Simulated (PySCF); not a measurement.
**Run report: C$_{2}$H$_{11}$BO$_{2}$Si$_{2}$, excited-state calculation**

System: C$_{2}$H$_{11}$BO$_{2}$Si$_{2}$, SMILES COB(OC)[SiH2][SiH3].
Method: TDA X3LYP/6-31G*, vertical, gas phase, core orbitals frozen in the response (PySCF 2.14.0).

Some settings of this run were made unusual or wrong on purpose. The geometry comes from this level: GFN2-xTB.

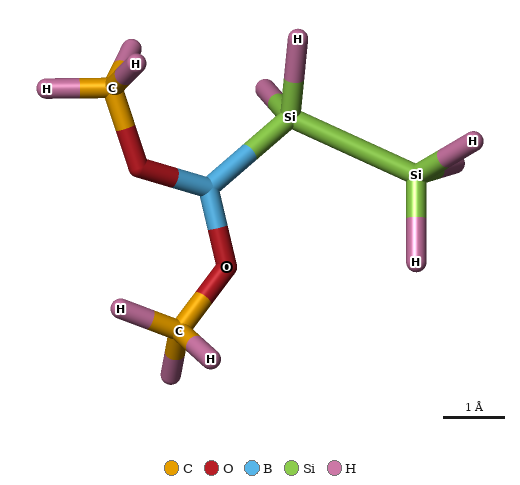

The input geometry (stick view, seen at a tilt). Bond lengths as drawn: B–O 1.35 to 1.36 Å, B–Si 1.97 Å, C–H 1.09 Å, C–O 1.40 to 1.41 Å, H–Si 1.47 to 1.48 Å and Si–Si 2.31 Å.

## What the run reported

| quantity | value |
| --- | --- |
| outcome | converged |
| total energy | −836.975268 hartree |
| HOMO | −7.55 eV |
| LUMO | −0.18 eV |
| dipole moment | 2.58 D |
| mean polarisability | 88.84 a.u. |
| lowest excitation | 6.25 eV |
| hardware | 1 CPU thread, shared host |
| wall time | 1.7 min |
| peak memory | 0.64 GiB |

Some settings of this run were drawn to be unusual or wrong. It converged; results that depend on the unusual settings are not reference values.

## Input file
```
{"job": {"kind": "uv", "xc": "X3LYP", "basis": "6-31G*", "nstates": 12, "ntriplets": 0, "tda": true, "scf": {"conv": 1e-15, "max_cycle": 75}}, "charge": 0, "multiplicity": 1}
C     -1.785746     2.094577     0.259657
O     -1.675118     0.698033     0.200860
B     -0.504192     0.033497     0.004157
O     -0.533429    -1.317775    -0.029144
C     -1.695658    -2.105211     0.124706
Si     1.307364     0.770511    -0.247432
Si     2.998524    -0.699543     0.313103
H     -1.641300     2.437969     1.288144
H     -2.790928     2.365424    -0.068029
H     -1.047173     2.585319    -0.380200
H     -1.628964    -2.648338     1.069979
H     -1.735432    -2.821785    -0.697988
H     -2.592245    -1.485199     0.120839
H      1.518435     1.246265    -1.632988
H      1.524295     2.034112     0.496593
H      2.539710    -2.080570     0.486493
H      4.068574    -0.755335    -0.687588
H      3.664524    -0.345631     1.572902
```

The first line tells a small driver script what to run in PySCF; the rest is the geometry in Å.

Launched with:
```bash
OMP_NUM_THREADS=1 python <driver script> task.json out
```

## What the program printed
```
final grid: 138984 points
cycle   1  E = -836.8544759457  dE =  5.511e-01  |g| = 7.907e-01  |ddm| = 3.648e+00
cycle   2  E = -836.6763845398  dE =  1.781e-01  |g| = 1.250e+00  |ddm| = 1.627e+00
cycle   3  E = -836.9741883402  dE = -2.978e-01  |g| = 6.816e-02  |ddm| = 1.068e+00
cycle   4  E = -836.9750045497  dE = -8.162e-04  |g| = 3.288e-02  |ddm| = 8.207e-02
cycle   5  E = -836.9752259538  dE = -2.214e-04  |g| = 1.459e-02  |ddm| = 3.898e-02
cycle   6  E = -836.9752643421  dE = -3.839e-05  |g| = 3.638e-03  |ddm| = 1.228e-02
cycle   7  E = -836.9752675265  dE = -3.184e-06  |g| = 2.803e-04  |ddm| = 3.893e-03
cycle   8  E = -836.9752675447  dE = -1.814e-08  |g| = 1.268e-04  |ddm| = 3.886e-04
cycle   9  E = -836.9752675489  dE = -4.174e-09  |g| = 2.319e-05  |ddm| = 1.314e-04
cycle  10  E = -836.9752675490  dE = -1.510e-10  |g| = 5.495e-06  |ddm| = 3.599e-05
[... 52 cycles left out ...]
cycle  63  E = -836.9752675490  dE =  4.547e-13  |g| = 3.083e-11  |ddm| = 2.076e-11
cycle  64  E = -836.9752675490  dE = -1.592e-12  |g| = 7.171e-12  |ddm| = 2.304e-11
cycle  65  E = -836.9752675490  dE =  2.274e-13  |g| = 3.102e-11  |ddm| = 1.880e-11
cycle  66  E = -836.9752675490  dE =  4.547e-13  |g| = 4.496e-11  |ddm| = 1.026e-11
cycle  67  E = -836.9752675490  dE =  3.638e-12  |g| = 4.263e-11  |ddm| = 2.640e-12
cycle  68  E = -836.9752675490  dE = -2.728e-12  |g| = 2.667e-11  |ddm| = 1.098e-11
cycle  69  E = -836.9752675490  dE = -2.728e-12  |g| = 5.679e-12  |ddm| = 1.482e-11
cycle  70  E = -836.9752675490  dE =  1.364e-12  |g| = 1.423e-11  |ddm| = 1.301e-11
cycle  71  E = -836.9752675490  dE =  1.819e-12  |g| = 2.503e-11  |ddm| = 7.632e-12
cycle  72  E = -836.9752675490  dE =  0.000e+00  |g| = 2.627e-11  |ddm| = 1.379e-12
converged SCF energy = -836.9752675490

Static polarisability (au): isotropic 88.835, principal 68.609 91.492 106.404

Singlet excitations
state   eV       nm        f      main configurations
  1   6.2532    198.3   0.01937   H->L 0.96
  2   6.9324    178.8   0.02947   H-2->L 0.73, H-1->L 0.18
  3   7.0613    175.6   0.08343   H-1->L 0.70, H-2->L 0.16, H->L+1 0.09
  4   7.4257    167.0   0.09457   H->L+1 0.65, H-2->L+2 0.12
  5   7.4897    165.5   0.00842   H-4->L 0.73, H-3->L 0.09
  6   7.6070    163.0   0.01996   H->L+2 0.68, H-3->L 0.21
  7   7.8128    158.7   0.00296   H-1->L+1 0.95
  8   7.8954    157.0   0.06756   H-3->L 0.40, H->L+2 0.17, H-2->L+1 0.17
  9   7.9309    156.3   0.01589   H-2->L+1 0.26, H-2->L+2 0.23, H-1->L+2 0.18
 10   8.0147    154.7   0.00569   H-1->L+2 0.74, H-2->L+1 0.11
 11   8.0874    153.3   0.04302   H->L+3 0.43, H-2->L+1 0.20, H-8->L 0.14
 12   8.1659    151.8   0.00664   H-6->L 0.56, H-5->L 0.20
```

Hardware: one thread of Intel Xeon Platinum 8375C. The machine was shared with other jobs.
